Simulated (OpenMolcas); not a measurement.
## Run report: C$_{2}$H$_{7}$Si (charge +1), single-point calculation (part 1 of 2)

System: C$_{2}$H$_{7}$Si, charge +1.
Method: CCSD(T)/6-311+G**, RHF (OpenMolcas 26.06).

The geometry is that of the parent species in another charge or spin state. The geometry comes from this level: PBE0-D4/def2-TZVP.

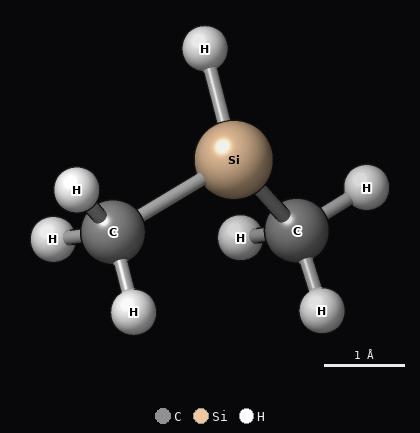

Figure 1. The structure as given in the input (ball-and-stick view, seen at a tilt).

Key numbers:

```csv
quantity,value
outcome,converged
total energy,−368.927004 hartree
SCF energy,−368.473481 hartree
MP2 energy,−368.866700 hartree
CCSD energy,−368.913220 hartree
correlation energy,−0.453522 hartree
(T) correction,−0.013783 hartree
basis functions,116
HOMO of the SCF reference,−17.98 eV
LUMO of the SCF reference,−6.40 eV
hardware,"1 thread of Arm Neoverse V2, 112 GiB of memory available, shared host"
wall time,5.5 min
peak memory,0.25 GiB
```

Input:
```
>>> EXPORT MOLCAS_PRINT=2

&GATEWAY
  BasLib=$CurrDir
  Coord
  10
  angstrom
  C       -1.065300       0.729000      -0.876200
  Si       0.579500       0.676400       0.026300
  C        0.745000      -0.863300       1.086800
  H       -1.173700      -0.143700      -1.529000
  H       -1.145400       1.625300      -1.494500
  H       -1.899100       0.727900      -0.170400
  H        1.707100       0.752000      -0.952200
  H       -0.043500      -0.905000       1.841800
  H        1.708100      -0.884600       1.600600
  H        0.670300      -1.765000       0.469600
  Basis=6-311pGss
  Group=NoSym

&SEWARD
  High

&SCF
  Charge=1
  Thresholds=1e-10 1e-07 1e-07 1e-05
  PrOrbitals=1 1

&CHCC
  Frozen=7
  Threshold=1e-08
  MaxIterations=80

&CHT3
  Frozen=7
```

Launched with:
```bash
export MOLCAS_MEM=1860
pymolcas job.input > job.log
```

What the program printed:
```
--- Start Module: gateway ---

                                              &GATEWAY

                       available to each process: 1.9 GB of memory, 1 thread

 Basis Set     1 Label: C.6-311PGSS
 Basis set is read from library:.
 basistype.tbl is not found

 Basis Set     2 Label: SI.6-311PGSS
 Basis set is read from library:.
 basistype.tbl is not found

 Basis Set     3 Label: C.6-311PGSS
 Basis set is read from library:.
 basistype.tbl is not found

 Basis Set     4 Label: H.6-311PGSS
 Basis set is read from library:.
 basistype.tbl is not found

++    Symmetry information:
      ---------------------

                    Character Table for C1

                             E
                    a        1  x, y, xy, Rz, z, xz, Ry, yz, Rx, I
--

++    Basis set information:
      ----------------------

      Basis set label: C.6-311PGSS.........

      Electronic valence basis set:
      ------------------
      Associated Effective Charge   6.000000 au
      Associated Actual Charge      6.000000 au
      Nuclear Model: Point charge

      Shell  nPrim  nBasis  Cartesian Spherical Contaminant
         s      12       5        X
         p       6       4        X
         d       1       1                 X

      Basis set label: SI.6-311PGSS.........

      Electronic valence basis set:
      ------------------
      Associated Effective Charge  14.000000 au
      Associated Actual Charge     14.000000 au
      Nuclear Model: Point charge

      Shell  nPrim  nBasis  Cartesian Spherical Contaminant
         s      13       7        X
         p      10       6        X
         d       1       1                 X

      Basis set label: C.6-311PGSS.........

      Electronic valence basis set:
      ------------------
      Associated Effective Charge   6.000000 au
      Associated Actual Charge      6.000000 au
      Nuclear Model: Point charge

      Shell  nPrim  nBasis  Cartesian Spherical Contaminant
         s      12       5        X
         p       6       4        X
         d       1       1                 X

      Basis set label: H.6-311PGSS.........

      Electronic valence basis set:
      ------------------
      Associated Effective Charge   1.000000 au
      Associated Actual Charge      1.000000 au
      Nuclear Model: Point charge

      Shell  nPrim  nBasis  Cartesian Spherical Contaminant
         s       5       3        X
         p       1       1        X
--

++    Molecular structure info:
      -------------------------

                    ************************************************
                    **** Cartesian Coordinates / bohr, angstrom ****
                    ************************************************

     Center  Label                x              y              z                     x              y              z
        1      C1              -2.013125       1.377610      -1.655778             -1.065300       0.729000      -0.876200
        2      SI2              1.095096       1.278211       0.049700              0.579500       0.676400       0.026300
        3      C3               1.407846      -1.631401       2.053754              0.745000      -0.863300       1.086800
        4      H4              -2.217972      -0.271554      -2.889391             -1.173700      -0.143700      -1.529000
        5      H5              -2.164492       3.071372      -2.824196             -1.145400       1.625300      -1.494500
        6      H6              -3.588779       1.375532      -0.322009             -1.899100       0.727900      -0.170400
        7      H7               3.225951       1.421074      -1.799397              1.707100       0.752000      -0.952200
        8      H8              -0.082203      -1.710202       3.480498             -0.043500      -0.905000       1.841800
        9      H9               3.227841      -1.671652       3.024696              1.708100      -0.884600       1.600600
       10      H10              1.266683      -3.335367       0.887415              0.670300      -1.765000       0.469600

                    ***************************************
                    *    InterNuclear Distances / bohr    *
                    ***************************************

               1 C1            2 SI2           3 C3            4 H4            5 H5            6 H6
    1 C1       0.000000
    2 SI2      3.546770        0.000000
    3 C3       5.875187        3.546813        0.000000
    4 H4       2.069663        4.692168        6.279365        0.000000
    5 H5       2.063235        4.701023        7.659769        3.343989        0.000000
    6 H6       2.064371        4.699609        6.296996        3.344167        3.341467        0.000000
    7 H7       5.241225        2.824909        5.241172        5.804255        5.729797        6.973184
    8 H8       6.296378        4.699683        2.064474        6.870713        8.182208        6.023030
    9 H9       7.659802        4.701158        2.063184        8.160489        9.261915        8.182424
   10 H10      6.279899        4.692154        2.069728        5.982812        8.160596        6.872466

               7 H7            8 H8            9 H9           10 H10
    7 H7       0.000000
    8 H8       6.973239        0.000000
    9 H9       5.730343        3.341502        0.000000
   10 H10      5.803570        3.344358        3.343958        0.000000

                    *******************************************
                    *    InterNuclear Distances / angstrom    *
                    *******************************************

               1 C1            2 SI2           3 C3            4 H4            5 H5            6 H6
    1 C1       0.000000
    2 SI2      1.876870        0.000000
    3 C3       3.109015        1.876893        0.000000
    4 H4       1.095219        2.482989        3.322897        0.000000
    5 H5       1.091817        2.487674        4.053375        1.769563        0.000000
    6 H6       1.092418        2.486926        3.332227        1.769657        1.768228        0.000000
    7 H7       2.773537        1.494878        2.773509        3.071479        3.032078        3.690050
    8 H8       3.331900        2.486965        1.092472        3.635825        4.329838        3.187250
    9 H9       4.053393        2.487746        1.091790        4.318345        4.901194        4.329953
   10 H10      3.323179        2.482981        1.095253        3.165968        4.318401        3.636752

               7 H7            8 H8            9 H9           10 H10
    7 H7       0.000000
    8 H8       3.690079        0.000000
    9 H9       3.032367        1.768247        0.000000
   10 H10      3.071117        1.769758        1.769546        0.000000

                    **************************************
                    *    Valence Bond Angles / degree    *
                    **************************************
                          Atom centers                 Phi
                      4 H4       1 C1       5 H5       108.02
                      4 H4       1 C1       6 H6       107.98
                      5 H5       1 C1       6 H6       108.10
                      8 H8       3 C3       9 H9       108.10
                      8 H8       3 C3      10 H10      107.99
                      9 H9       3 C3      10 H10      108.02
--

            Nuclear Potential Energy            105.42808480 au

--- Stop Module: gateway /rc=_RC_ALL_IS_WELL_ ---

--- Start Module: seward ---

                                              &SEWARD

                       available to each process: 1.9 GB of memory, 1 thread

               SEWARD will generate:
                  Multipole Moment integrals up to order  2
                  Kinetic Energy integrals
                  Nuclear Attraction integrals (point charge)
                  One-Electron Hamiltonian integrals
                  Velocity integrals
                  Orbital angular momentum around (  0.3903   0.5351   0.0969 )
                  Velocity quadrupole around (  0.3903   0.5351   0.0969 )
                  Cholesky decomposed two-electron repulsion integrals
                   - CD Threshold:   1.00E-08

                   Integrals are discarded if absolute value <: 1.00E-40
                   Integral cutoff threshold is set to       <: 1.00E-40

            Nuclear Potential Energy            105.42808480 au

      Basis set specifications :
      Symmetry species         a
      Basis functions          116

--- Stop Module: seward /rc=_RC_ALL_IS_WELL_ ---
--- Module seward spent 6 seconds ---

--- Start Module: scf ---

                                                &SCF

                       available to each process: 1.9 GB of memory, 1 thread

++    Input section:
      --------------

      Header of the integral files:

      Cartesian coordinates in angstrom:
      -----------------------------------------------------
      No.  Label        X            Y            Z
      -----------------------------------------------------
       1   C1        -1.06530000   0.72900000  -0.87620000
       2   SI2        0.57950000   0.67640000   0.02630000
       3   C3         0.74500000  -0.86330000   1.08680000
       4   H4        -1.17370000  -0.14370000  -1.52900000
       5   H5        -1.14540000   1.62530000  -1.49450000
       6   H6        -1.89910000   0.72790000  -0.17040000
       7   H7         1.70710000   0.75200000  -0.95220000
       8   H8        -0.04350000  -0.90500000   1.84180000
       9   H9         1.70810000  -0.88460000   1.60060000
      10   H10        0.67030000  -1.76500000   0.46960000
      -----------------------------------------------------
      Nuclear repulsion energy =  105.42808480
--

++    Orbital specifications:
      -----------------------

      Symmetry species               1
                                     a
      Frozen orbitals                0
      Aufbau                        16
      Start temperature = 0.500
      End temperature   = 0.010
      Temperature Factor= 0.460
      Deleted orbitals               0
      Total number of orbitals     116
      Number of basis functions    116
--

      Molecular charge                           1.000

++    Optimization specifications:
      ----------------------------

      SCF Algorithm: LK-Cholesky
      LK screening threshold:                     4.50E-02
      Local-Exchange (LK) algorithm.
       - the density matrix is decomposed
      The actual AO density is used
      Number of density matrices in core                 5
      Maximum number of NDDO SCF iterations            400
      Maximum number of HF SCF iterations              400
      Threshold for SCF energy change             1.00E-10
      Threshold for density matrix                1.00E-07
      Threshold for Fock matrix                   1.00E-07
      Threshold for linear dependence             1.00E-09
      Threshold at which DIIS is turned on        1.50E-01
      Maximum depth in the DIIS procedure                5
      Maximum depth in the BFGS Hessian update          30
      Threshold at which QNR/C2DIIS is turned on  7.50E-02
      Threshold for Norm(delta) (QNR/C2DIIS)      1.00E-05
      All orbitals punched on: SCFORB
--

      Input vectors read from INPORB
      Orbital file label: *Guess orbitals

++ Convergence information
                                   SCF        iterations: Energy and convergence statistics

Iter     Tot. SCF        One-elec.       Two-elec.     Energy      Max Dij or  Max Fij      DNorm      TNorm      AccCon     Time
         Energy          Energy          Energy        Change      Delta Norm                                                in Sec.
   1  -362.176074288  -701.017774136   233.413615045   0.00E+00    1.51E-01*   1.52E+01*    7.01E+00   1.64E+02   None         2.
   2  -363.921126050  -692.767594501   223.418383649  -1.75E+00*   1.04E-01*   8.21E-02*    1.87E+02   1.60E+02   EDIIS        2.
   3  -367.620748809  -713.123372873   240.074539260  -3.70E+00*   2.25E-01*   1.94E-01*    6.86E+00   1.66E+02   EDIIS        1.
   4  -368.243256076  -706.448883029   232.777542150  -6.23E-01*   1.35E-01*   1.56E-01*    5.55E+00   1.64E+02   EDIIS        1.
   5  -368.441493850  -709.951265152   236.081686498  -1.98E-01*   7.14E-02*   7.48E-02*    5.39E+00   1.65E+02   EDIIS        1.
   6  -368.466875492  -708.373916072   234.478955777  -2.54E-02*   3.20E-02*   3.72E-02*    5.39E+00   1.65E+02   EDIIS        0.
   7  -368.472090103  -709.120087282   235.219912375  -5.21E-03*   1.42E-02*   1.59E-02*    5.38E+00   1.65E+02   EDIIS        0.

       Fermi aufbau procedure completed!
      nOcc=   16
```
